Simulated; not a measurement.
# SnH2+ (doublet): trial inputs and their diagnosis at scale of all distances = 1.108

2 inputs are run for SnH2+ (doublet) as typed; the log has to tell whether the result can be used and what must change.

Program: an electronic-structure code, Gaussian basis. Level of theory: the settings change from run to run. These are calculated values, not measurements.

9 further runs of the same task are left out: 7 that didn't finish, 2 set aside as unsound or not needed.

## 1. The system

The geometry derives from a PBE0/def2-TZVP stationary point (not a proven minimum). All distances are scaled together. No spin-orbit coupling is included. Elements past krypton take def2 core potentials.

3 atoms, charge 1, spin multiplicity 2.

Atoms are counted from 1 here; the program's logs count them from 0.

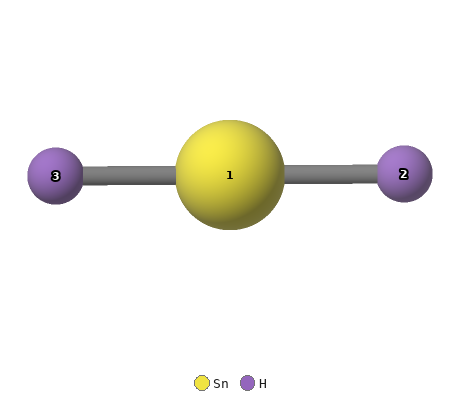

The structure; tin yellow, hydrogen purple; atoms are numbered from 1 in the order of the file.

## 2. Try 1

File in.yaml:

```yaml
crystal:
  periodic: [false, false, false]
  atoms:
    - {symbol: Sn, position_ang: [0.000000, 0.000000, 0.000000]}
    - {symbol: H, position_ang: [0.000000, 0.000000, -1.834183]}
    - {symbol: H, position_ang: [0.000000, 0.000000, 1.834183]}
basis:
  gaussian: {orbitals: def2-SVPD, point_charges: [{charge: -0.50, position_ang: [4.319, 0.146, 0.370]}]}
total_charge: 1
magnetization: {spin_polarized: false, initial_magnetization: 1}
correlation: {method: fic_mrcisd_q, electrons: outside_noble_gas, active_space: {window: {electrons: 3, orbitals: 3}, places: [1, 2]}}
scf: {lower_state_search: off}
```

On the command line:

```
$ dft run in.yaml --threads 1 --pin off --events-out ev --progress --plain --max-ram 2393MiB
```

Log:

```text
Error: invalid value for `correlation.active_space`: name one of window, places and ras
```

Run time: 0.03 s. Hardware: 1 thread of Arm Neoverse V1, shared host.

Diagnosis: The run was refused. The active space is defined twice. To mend it, keep one definition.

## 3. Try 2

File in.yaml:

```yaml
crystal:
  periodic: [false, false, false]
  atoms:
    - {symbol: Sn, position_ang: [0.000000, 0.000000, 0.000000]}
    - {symbol: H, position_ang: [0.000000, 0.000000, -1.834183]}
    - {symbol: H, position_ang: [0.000000, 0.000000, 1.834183]}
basis:
  gaussian: {orbitals: def2-SVPD}
total_charge: 1
magnetization: {spin_polarized: true, initial_magnetization: 2}
correlation: {method: ccsd_t, electrons: all}
output: {forces: true}
```

Same command.

Log:

```text
Error: a molecule whose nuclei and cores have a total charge of 24 cannot have a net charge of 1 together with 2 unpaired electrons
```

Wall time 0.03 s (1 thread of Arm Neoverse V1, shared host).

**Diagnosis.** The run was refused. The number of unpaired electrons doesn't fit the electron count. Fix: make charge and initial_magnetization agree.

## 4. Summary

```
try                     level    ended                                                            cause    time
  1   MRCISD+Q(3,3)/def2-SVPD  refused                                the active space is defined twice  0.03 s
  2  CCSD(T) on UHF/def2-SVPD  refused  the number of unpaired electrons doesn't fit the electron count  0.03 s
```

2 refused.
